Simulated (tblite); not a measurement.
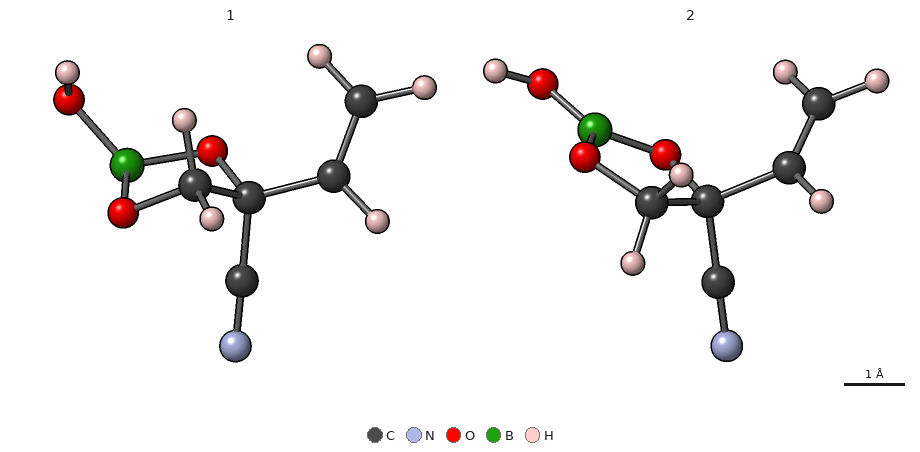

Two geometries of C$_{5}$H$_{6}$BNO$_{3}$, drawn at one scale. One is the start of a relaxation, the other its converged end. Style: ball-and-stick. Shown face on.

These are results of GFN2-xTB geometry optimisation, gas phase in tblite, not measurements. 

Which of the two is the end point?

Answer. Structure 2 is the relaxed one. The energy falls by 234.8 kJ/mol in 115 geometry steps. The largest move after the best rigid fit is that of an H atom, 1.42 Å. By element the largest moves are H 1.42 Å, O 1.02 Å, B 0.70 Å, N 0.53 Å, C 0.35 Å. Near-neighbour distances that change, for instance: B–O 1.479 → 1.336 Å, B–O 1.473 → 1.370 Å, C–C 1.496 → 1.570 Å, H–O 1.002 → 0.957 Å. Among the angles between lasting bonds that change: C–O–B 97.8° → 109.0°, B–O–H 104.1° → 114.7°, C–C–H 121.2° → 113.8°. Groups turn about C–C by about 65°, C–O by about 55°, C–O by about 40°.

Cost: the GFN2-xTB geometry optimisation behind this (16 atoms in its input) took 0.84 s of wall time on one thread of Arm Neoverse V1, with a peak memory of 0.18 GiB. The host was shared with other jobs.
